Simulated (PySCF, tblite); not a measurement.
# C₂H₁₁BSi₂: geometry, infrared bands and NMR shifts

Wanted: the infrared bands and NMR shifts of C₂H₁₁BSi₂ (`B[Si@@H](C)C[SiH3]`), by calculation.

Computed with tblite 0.8.0 and PySCF 2.14.0, with density-fitted response routines of our own, on a single molecule in the gas phase. Atoms are numbered from 0 throughout.

### 1 The molecule as given

16 atoms, charge 0, multiplicity 1; geometry from: force field or distance geometry start.

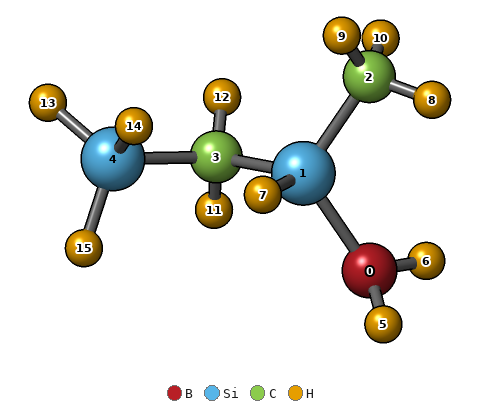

The starting geometry (boron red, silicon blue, carbon green, hydrogen amber), atoms numbered.

### 2 Geometry optimisation with GFN2-xTB

Job settings and geometry (Å):

```
{"job": {"kind": "relax", "xc": "GFN2-xTB", "basis": "xTB"}, "charge": 0, "multiplicity": 1}
B     -1.625100     1.671900    -0.267100
Si    -0.589600     0.122600     0.170400
C     -1.540900    -1.458200    -0.011800
C      0.987300     0.158900    -0.811400
Si     2.395800     0.072300     0.440400
H     -2.046600     2.335400     0.633400
H     -2.342900     1.636400    -1.222800
H     -0.229500     0.230000     1.620400
H     -2.603800    -1.218700     0.259000
H     -1.215100    -2.220900     0.732200
H     -1.503900    -1.876600    -1.043800
H      1.085500     1.105200    -1.341700
H      1.066800    -0.656300    -1.534300
H      3.564700    -0.637700    -0.092000
H      1.872700    -0.696400     1.580200
H      2.716900     1.441100     0.877500
```

Started as:

```bash
$ OMP_NUM_THREADS=1 python probes_run.py task.json out
```

One launch serves the whole session: the jobs run in the order shown.

Log:

```text
step      E/eV     max force
  0    -394.83149    1.979
  1    -394.98435    1.307
  2    -395.06322    0.755
  3    -395.11448    0.702
  4    -395.18306    0.516
  5    -395.20626    0.421
  6    -395.22344    0.380
  7    -395.24222    0.453
  8    -395.26055    0.438
  9    -395.28134    0.386
 10    -395.29878    0.283
 11    -395.31236    0.352
 12    -395.32257    0.292
 13    -395.33201    0.258
 14    -395.34034    0.206
 15    -395.34577    0.172
 16    -395.34987    0.227
 17    -395.35517    0.271
 18    -395.36141    0.214
 19    -395.36730    0.207
 20    -395.37227    0.175
 21    -395.37654    0.178
 22    -395.38051    0.193
 23    -395.38431    0.147
 24    -395.38708    0.110
 25    -395.38905    0.112
 26    -395.39124    0.127
 27    -395.39376    0.157
 28    -395.39590    0.114
 29    -395.39722    0.089
 30    -395.39806    0.081
 31    -395.39881    0.061
 32    -395.39954    0.068
 33    -395.40020    0.058
 34    -395.40085    0.069
 35    -395.40171    0.088
 36    -395.40296    0.094
 37    -395.40458    0.107
 38    -395.40613    0.091
 39    -395.40721    0.076
 40    -395.40797    0.063
 41    -395.40855    0.055
 42    -395.40897    0.051
 43    -395.40935    0.048
 44    -395.40982    0.068
 45    -395.41037    0.076
 46    -395.41093    0.064
 47    -395.41142    0.053
 48    -395.41194    0.066
 49    -395.41277    0.114
 50    -395.41408    0.160
 51    -395.41573    0.162
 52    -395.41729    0.106
 53    -395.41853    0.082
 54    -395.41970    0.105
 55    -395.42126    0.159
 56    -395.42310    0.173
 57    -395.42138    0.241
 58    -395.42489    0.078
 59    -395.42542    0.067
 60    -395.42625    0.062
 61    -395.42664    0.059
 62    -395.42754    0.036
 63    -395.42768    0.026
 64    -395.42784    0.023
 65    -395.42796    0.028
 66    -395.42822    0.053
 67    -395.42852    0.062
 68    -395.42883    0.047
 69    -395.42906    0.036
 70    -395.42927    0.035
 71    -395.42954    0.048
 72    -395.42989    0.058
 73    -395.43021    0.042
 74    -395.43043    0.037
 75    -395.43062    0.039
 76    -395.43087    0.052
 77    -395.43130    0.060
 78    -395.43166    0.047
 79    -395.43196    0.043
 80    -395.43217    0.034
 81    -395.43237    0.031
 82    -395.43258    0.044
 83    -395.43279    0.052
 84    -395.43301    0.043
 85    -395.43317    0.030
 86    -395.43327    0.025
 87    -395.43334    0.020
 88    -395.43341    0.025
 89    -395.43350    0.028
 90    -395.43357    0.021
 91    -395.43361    0.013
 92    -395.43364    0.013
 93    -395.43368    0.022
 94    -395.43375    0.036
 95    -395.43389    0.046
 96    -395.43406    0.039
 97    -395.43420    0.021
 98    -395.43429    0.029
 99    -395.43435    0.026
100    -395.43445    0.036
101    -395.43481    0.050
102    -395.43520    0.047
103    -395.43569    0.041
104    -395.43597    0.034
105    -395.43611    0.033
106    -395.43622    0.027
107    -395.43640    0.034
108    -395.43699    0.053
109    -395.43746    0.038
110    -395.43781    0.054
111    -395.43802    0.040
112    -395.43818    0.032
113    -395.43833    0.034
114    -395.43848    0.039
115    -395.43866    0.029
116    -395.43880    0.029
117    -395.43889    0.025
118    -395.43898    0.024
119    -395.43915    0.024
120    -395.43930    0.026
121    -395.43945    0.025
122    -395.43958    0.027
123    -395.43971    0.029
124    -395.43989    0.039
125    -395.44010    0.038
126    -395.44031    0.033
127    -395.44048    0.038
128    -395.44063    0.043
129    -395.44084    0.051
130    -395.44125    0.048
131    -395.44172    0.063
132    -395.44232    0.075
133    -395.44291    0.065
134    -395.44310    0.071
135    -395.44366    0.060
136    -395.44395    0.044
137    -395.44430    0.046
138    -395.44449    0.045
139    -395.44475    0.032
140    -395.44510    0.028
141    -395.44524    0.028
142    -395.44540    0.037
143    -395.44556    0.036
144    -395.44580    0.044
145    -395.44610    0.047
146    -395.44640    0.047
147    -395.44674    0.041
148    -395.44716    0.053
149    -395.44771    0.057
150    -395.44812    0.053
151    -395.44848    0.068
152    -395.44892    0.050
153    -395.44943    0.047
154    -395.45019    0.077
155    -395.45086    0.057
156    -395.45163    0.065
157    -395.45275    0.090
158    -395.45396    0.090
159    -395.45624    0.108
160    -395.45816    0.094
161    -395.45959    0.195
162    -395.45928    0.129
163    -395.46114    0.065
164    -395.46182    0.081
165    -395.46260    0.077
166    -395.46352    0.059
167    -395.46393    0.053
168    -395.46456    0.047
169    -395.46492    0.048
170    -395.46534    0.059
171    -395.46578    0.044
172    -395.46614    0.045
173    -395.46636    0.033
174    -395.46651    0.024
175    -395.46666    0.025
176    -395.46685    0.043
177    -395.46710    0.050
178    -395.46735    0.036
179    -395.46750    0.027
180    -395.46757    0.021
181    -395.46766    0.024
182    -395.46777    0.031
183    -395.46791    0.034
184    -395.46803    0.024
185    -395.46811    0.021
186    -395.46817    0.016
187    -395.46823    0.018
188    -395.46830    0.018
189    -395.46837    0.024
190    -395.46847    0.032
191    -395.46860    0.033
192    -395.46878    0.037
193    -395.46900    0.043
194    -395.46927    0.038
195    -395.46957    0.044
196    -395.46998    0.065
197    -395.47028    0.083
198    -395.47096    0.068
199    -395.47151    0.056
200    -395.47210    0.046
201    -395.47246    0.053
202    -395.47271    0.048
203    -395.47328    0.048
204    -395.47384    0.054
205    -395.47458    0.056
206    -395.47474    0.105
207    -395.47540    0.053
208    -395.47575    0.040
209    -395.47617    0.031
210    -395.47660    0.069
211    -395.47678    0.039
212    -395.47692    0.018
213    -395.47699    0.025
214    -395.47704    0.015
215    -395.47709    0.019
216    -395.47713    0.016
217    -395.47716    0.017
218    -395.47719    0.009
```

The steps of the relaxation: (not every step is listed)

```csv
step,energy from step 0 (eV),largest force (eV/Å)
0,0.0000,1.9786
1,-0.1529,1.3067
2,-0.2317,0.7555
3,-0.2830,0.7023
4,-0.3516,0.5159
5,-0.3748,0.4209
6,-0.3920,0.3804
7,-0.4107,0.4528
8,-0.4291,0.4378
28,-0.5644,0.1144
48,-0.5805,0.0663
68,-0.5973,0.0468
88,-0.6019,0.0249
108,-0.6055,0.0526
128,-0.6091,0.0432
148,-0.6157,0.0526
168,-0.6331,0.0470
188,-0.6368,0.0182
208,-0.6443,0.0400
213,-0.6455,0.0253
214,-0.6456,0.0148
215,-0.6456,0.0191
216,-0.6456,0.0162
217,-0.6457,0.0166
218,-0.6457,0.0091
```

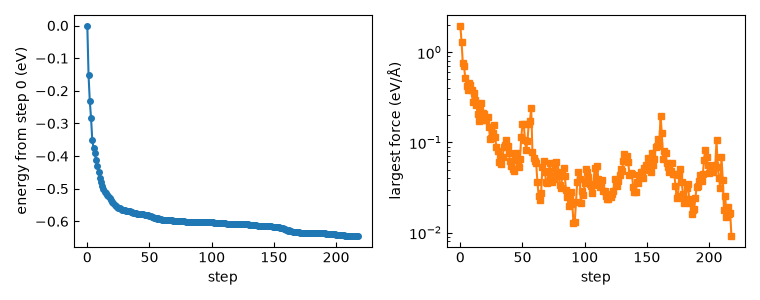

Energy and force, step by step.

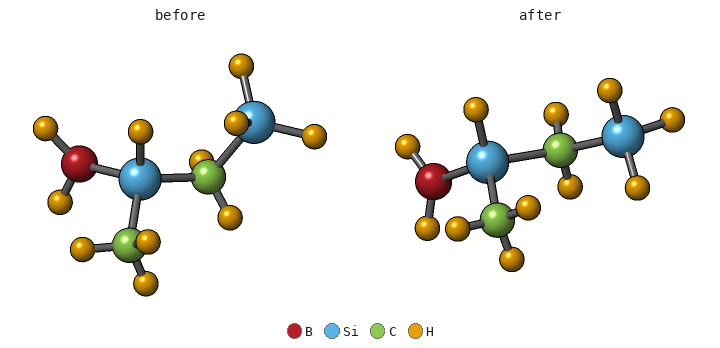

Before and after, at one scale.

Distances of close pairs at the start and the end, largest changes first:

```csv
bond,before (Å),after (Å),change (Å)
Si1–C3,1.858,1.926,+0.068
Si1–C2,1.854,1.911,+0.057
B0–Si1,1.914,1.959,+0.045
C2–H8,1.123,1.086,-0.036
C2–H9,1.114,1.085,-0.029
C2–H10,1.114,1.087,-0.028
B0–H6,1.196,1.171,-0.025
B0–H5,1.195,1.170,-0.025
```

The end geometry stands in the next job.

### 3 Harmonic vibrations with GFN2-xTB

Job settings and geometry (Å):

```
{"job": {"kind": "ir", "xc": "GFN2-xTB", "basis": "xTB"}, "charge": 0, "multiplicity": 1}
B     -2.000403     1.558097    -0.808516
Si    -0.796561     0.488563     0.307130
C     -1.268805    -1.358919     0.425327
C      0.958114     0.583804    -0.480417
Si     2.318996    -0.475541     0.311685
H     -2.169995     2.698815    -0.609151
H     -2.538045     1.111102    -1.747466
H     -0.624167     0.932960     1.712258
H     -2.254352    -1.485462     0.864756
H     -0.564537    -1.913016     1.037613
H     -1.287604    -1.823627    -0.556790
H      1.274888     1.627539    -0.462005
H      0.882124     0.317973    -1.536160
H      3.615475    -0.126598    -0.283179
H      2.066500    -1.896143     0.060479
H      2.380772    -0.230603     1.753026
```

Log:

```text
mode    cm-1     km/mol
  1      36.4      0.02
  2      88.4      0.19
  3      98.1      0.61
  4     104.9      0.09
  5     135.1      0.27
  6     151.5      0.37
  7     197.5      3.28
  8     212.4      2.65
  9     487.5     18.30
 10     501.2     18.22
 11     586.7     87.13
 12     611.4     23.65
 13     637.7     40.52
 14     656.2     10.82
 15     690.8     29.12
 16     709.9     75.04
 17     730.7     60.54
 18     759.7     49.06
 19     786.5    196.87
 20     791.4    130.97
 21     797.6    385.94
 22     806.5    267.34
 23     823.1     82.87
 24     831.6    175.22
 25    1026.2      2.42
 26    1137.3     71.94
 27    1193.6     31.61
 28    1370.0      5.85
 29    1462.8      0.83
 30    1493.6      0.54
 31    1498.0      0.66
 32    2093.1    344.25
 33    2216.1    399.84
 34    2249.9    318.14
 35    2261.4    270.55
 36    2638.6     74.98
 37    2665.3    120.19
 38    2959.1     53.24
 39    2972.4     22.82
 40    3030.2     38.51
 41    3034.8     25.14
 42    3046.4     25.70
```

Which atoms move in the most intense modes:

```csv
cm⁻¹,km/mol,atoms
786,196.9,"H14 38 %, H15 35 %"
798,385.9,"C3 22 %, Si4 21 %, H15 13 %, H13 12 %"
806,267.3,"H13 48 %, H14 33 %"
832,175.2,"H10 31 %, H9 20 %, C2 15 %, H7 10 %"
2093,344.2,H7 97 %
2216,399.8,H13 94 %
2250,318.1,H14 94 %
2261,270.6,H15 94 %
```

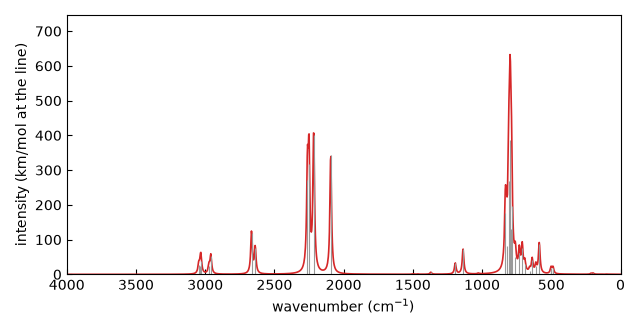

The infrared spectrum from these modes, unscaled. Lines are broadened to a width of 14 cm⁻¹ (Lorentzian).

### 4 Nuclear shieldings: PBE0/pcSseg-1

Settings changed since step 3:

```diff
@@ -1,2 +1,2 @@
-{"job": {"kind": "ir", "xc": "GFN2-xTB", "basis": "xTB"}, "charge": 0, "multiplicity": 1}
+{"job": {"kind": "nmr", "xc": "PBE0", "basis": "pcSseg-1"}, "charge": 0, "multiplicity": 1}
 B     -2.000403     1.558097    -0.808516
```

Method: GIAO PBE0/pcSseg-1 NMR shielding, non-relativistic, gas phase.

Log:

```text
coarse grid: 13328 points
cycle   1  E = -686.1339611650  dE = -7.229e-02  |g| = 4.254e-01  |ddm| = 3.380e+00
cycle   2  E = -686.1144797028  dE =  1.948e-02  |g| = 4.970e-01  |ddm| = 7.678e-01
cycle   3  E = -686.1804410089  dE = -6.596e-02  |g| = 4.693e-02  |ddm| = 4.621e-01
cycle   4  E = -686.1810429942  dE = -6.020e-04  |g| = 1.892e-02  |ddm| = 7.446e-02
cycle   5  E = -686.1811385974  dE = -9.560e-05  |g| = 5.441e-03  |ddm| = 2.129e-02
cycle   6  E = -686.1811464127  dE = -7.815e-06  |g| = 8.121e-04  |ddm| = 5.808e-03
final grid: 116568 points
cycle   7  E = -686.2082219247  dE = -2.461e-05  |g| = 6.281e-03  |ddm| = 2.025e-02
cycle   8  E = -686.2082179971  dE =  3.928e-06  |g| = 7.389e-03  |ddm| = 1.148e-02
cycle   9  E = -686.2082321922  dE = -1.420e-05  |g| = 5.809e-04  |ddm| = 6.398e-03
cycle  10  E = -686.2082322910  dE = -9.883e-08  |g| = 1.622e-04  |ddm| = 7.610e-04
cycle  11  E = -686.2082322980  dE = -6.928e-09  |g| = 5.223e-05  |ddm| = 1.918e-04
cycle  12  E = -686.2082322987  dE = -7.255e-10  |g| = 1.042e-05  |ddm| = 6.260e-05
converged SCF energy = -686.2082322987

GIAO shielding tensors (ppm)
atom      isotropic    diamagn.    paramagn.     s11        s22        s33       span
  0 B      -16.528     198.166    -214.693   -143.363    -55.007    148.787    292.150
  1 Si     394.422     881.385    -486.964    373.214    395.409    414.642     41.428
  2 C      191.893     254.157     -62.265    187.852    189.111    198.716     10.864
  3 C      202.577     258.120     -55.543    191.060    200.504    216.167     25.107
  4 Si     420.887     879.718    -458.831    389.278    405.444    467.937     78.659
  5 H       21.093      30.005      -8.912      7.946     26.646     28.688     20.742
  6 H       21.112      30.365      -9.253      7.025     27.568     28.743     21.718
  7 H       27.203      30.250      -3.047     24.035     25.218     32.356      8.321
  8 H       31.524      30.175       1.349     27.281     27.990     39.301     12.019
  9 H       31.348      32.276      -0.928     26.376     30.169     37.498     11.122
 10 H       31.582      32.147      -0.565     27.169     28.919     38.657     11.488
 11 H       32.192      32.008       0.185     25.984     29.435     41.159     15.175
 12 H       32.265      33.228      -0.963     27.083     29.643     40.069     12.985
 13 H       27.536      28.526      -0.990     23.946     25.158     33.505      9.559
 14 H       27.665      29.693      -2.028     23.882     26.850     32.262      8.381
 15 H       27.761      29.274      -1.513     24.406     26.094     32.783      8.376
```

Run time: 14 s. Hardware: 1 thread of AMD EPYC 7R13, shared host; peak memory 0.73 GiB.

Shifts follow as δ = σ(reference) − σ, with reference shieldings (ppm) from runs at the same level and on the same kind of geometry: 1H TMS 31.72, 13C TMS 186.9, 29Si TMS 349.2, 11B BF3·OEt2 100.1. The references are single molecules in the gas phase. Atoms listed in one row are averaged.

```csv
atoms,environment,σ (ppm),δ (ppm),δ scaled to CDCl3
C2,methyl carbon bonded to Si,191.9,-5.0,-6.8
C3,sp3 CH2 bonded to 2 Si,202.6,-15.7,-17.2
"H5, H6",hydrogen on a boron bonded to Si,21.10,10.61,–
H7,"hydrogen on a silicon bonded to 2 C, B",27.20,4.51,–
"H13, H14, H15",hydrogen on a silicon bonded to C,27.65,4.06,–
"H8, H9, H10",hydrogen on a methyl carbon bonded to Si,31.48,0.23,0.32
H11,hydrogen on an sp3 CH2 bonded to 2 Si,32.19,-0.48,-0.34
H12,hydrogen on an sp3 CH2 bonded to 2 Si,32.26,-0.55,-0.41
B0,"boron bonded to Si, 2 H",-16.5,116.6,–
Si1,"silicon bonded to 2 C, B, H",394.4,-45.3,–
Si4,"silicon bonded to C, 3 H",420.9,-71.7,–
```

The scaled column applies a straight-line fit of computed shieldings to shifts measured in CDCl3 (root-mean-square error 0.16 ppm for H, 1.9 ppm for C).

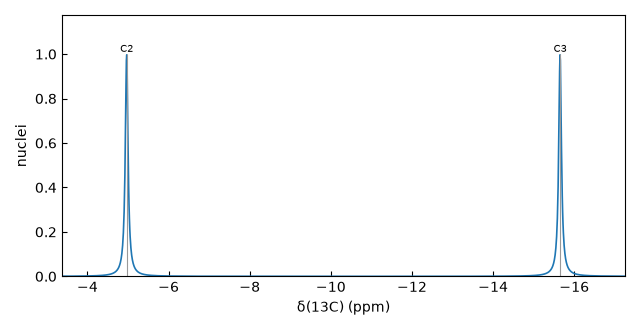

13C lines at the computed shifts, without couplings. Lines are broadened to a width of 0.08 ppm (Lorentzian).

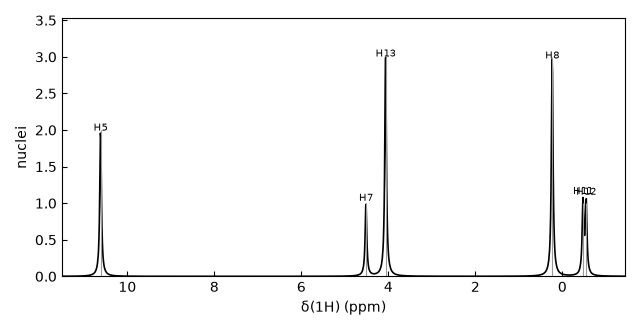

1H lines at the computed shifts, without couplings. Lines are broadened to a width of 0.04 ppm (Lorentzian).

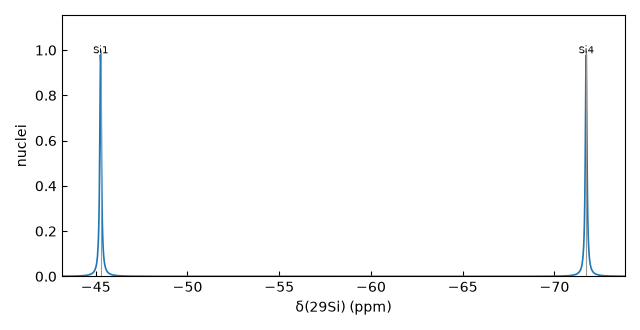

29Si lines at the computed shifts, without couplings. Lines are broadened to a width of 0.11 ppm (Lorentzian).

The run also stored atomic charges by several schemes (e):

```csv
atoms,Mulliken,IAO,Hirshfeld,ESP fit
B0,-0.15,-0.21,0.09,0.22
Si1,0.60,0.76,0.30,0.45
C2,-0.62,-0.71,-0.22,-0.46
C3,-0.87,-0.80,-0.24,-0.39
Si4,0.49,0.61,0.31,0.45
```

Mulliken charges:

B0 -0.15; Si1 0.60; C2 -0.62; C3 -0.87; Si4 0.49; H5 0.04; H6 0.04; H7 -0.05; H8 0.13; H9 0.14; H10 0.13; H11 0.17; H12 0.17; H13 -0.08; H14 -0.08; H15 -0.08

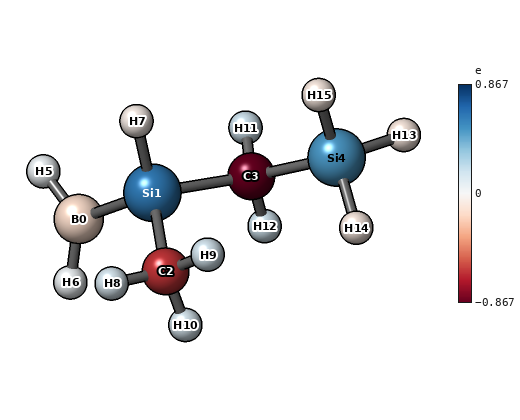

Mulliken charges, as colours on the atoms.

Mayer bond orders: B0–Si1 0.99, Si1–C2 0.95, Si1–C3 0.88, C3–Si4 0.91.

### 5 Outcome

| quantity | value |
| --- | --- |
| strongest single infrared mode (GFN2-xTB) | 2216 cm⁻¹, 400 km/mol |
| zero-point energy (GFN2-xTB) | 72.3 kcal/mol |
| 13C shifts against TMS (PBE0/pcSseg-1) | -5.0, -15.7 ppm |
| 1H shifts against TMS (PBE0/pcSseg-1, means over atoms taken as alike) | 10.61, 4.51, 4.06, 0.23, -0.48, -0.55 ppm |
| 11B shifts against BF3·OEt2 (PBE0/pcSseg-1) | 116.6 ppm |
| 29Si shifts against TMS (PBE0/pcSseg-1) | -45.3, -71.7 ppm |

**Reading.** The optimisation took 218 steps and gained 0.646 eV; among the close pairs (by a distance rule), Si1–C3 changed most, from 1.858 to 1.926 Å. No mode is imaginary among the 42: a minimum at this level. The strongest single mode, at 2216 cm⁻¹, moves mainly H13. Unscaled tight-binding wavenumbers are off by several per cent, some by more. Its intensities can rank the bands wrongly. At PBE0/pcSseg-1: The widest tensor belongs to B0: span 292 ppm, with a paramagnetic part of -215 ppm.
